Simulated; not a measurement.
InHF: single-point calculation

The run: single-point calculation of InHF, multiplicity 2. Method and program: PBE/def2-TZVPP, UKS, core potentials def2-TZVPP.

The geometry was optimised with B3LYP/def2-SVP.

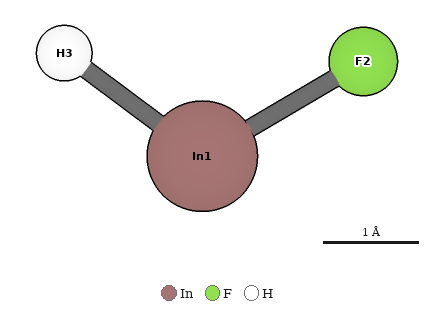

Fig. 1: The structure as given in the input (ball-and-stick view, seen on its broad side; atoms are numbered from 1 in the order of the input). Sticks mark near contacts.

The input:
```yaml
crystal:
  periodic: [false, false, false]
  atoms:
    - symbol: In
      position_ang: [0.394702, 0.019632, 0.172462]
    - symbol: F
      position_ang: [1.217566, -1.657229, 0.857294]
    - symbol: H
      position_ang: [1.442233, 1.480097, 0.431944]
basis:
  gaussian:
    orbitals: def2-TZVPP
magnetization:
  spin_polarized: true
  initial_magnetization: 1
hamiltonian:
  xc: {name: PBE}
```

Machine: 1 thread of Arm Neoverse V2, 24 GiB of memory available, shared host.

Launch command:
```bash
dft run run.yaml --threads 1 --pin off --max-ram 3480MiB --events-out events.jsonl --progress --plain --runs-dir runs
```

Output:
```
Functional definition: PBE
  name "PBE"
  parameter kappa = 0.804
  parameter beta = 0.06672455060314922
  exchange = pbe_x(kappa = kappa, mu = beta*pi^2/3)
  correlation = pbe_c(beta = beta)
603 factors; their error is unknown
mean field evaluation 1: about -7901.4820 eV, gradient 3.5e1 eV
mean field evaluation 2: about -7758.5828 eV, gradient 1.7e2 eV
mean field evaluation 4: about -7904.8812 eV, gradient 1.2e1 eV
mean field evaluation 8: about -7905.6279 eV, gradient 1.4e-1 eV
mean field evaluation 16: about -7905.6239 eV, gradient 1.1e-4 eV
mean field -7905.62387726 eV, -290.5263188651 hartree, gradient 1.5e-5 eV, S^2 0.754506; 0 other end points of the search recorded, 0 dependent functions left out
reference -7905.62392824 eV, -290.5263207383 hartree; 16, 15 occupied and 79, 80 virtual orbitals, 603 factors
Total energy: -7905.62392824 eV, -290.5263207383 hartree
```

Key numbers:

```json
{"quantity": "outcome", "value": "converged"}
{"quantity": "total energy", "value": "−290.526321 hartree"}
{"quantity": "basis functions", "value": "95"}
{"quantity": "⟨S²⟩", "value": "0.755"}
{"quantity": "SCF solution under orbital rotations", "value": "stable"}
{"quantity": "wall time", "value": "1.8 s"}
{"quantity": "peak memory", "value": "0.11 GiB"}
```
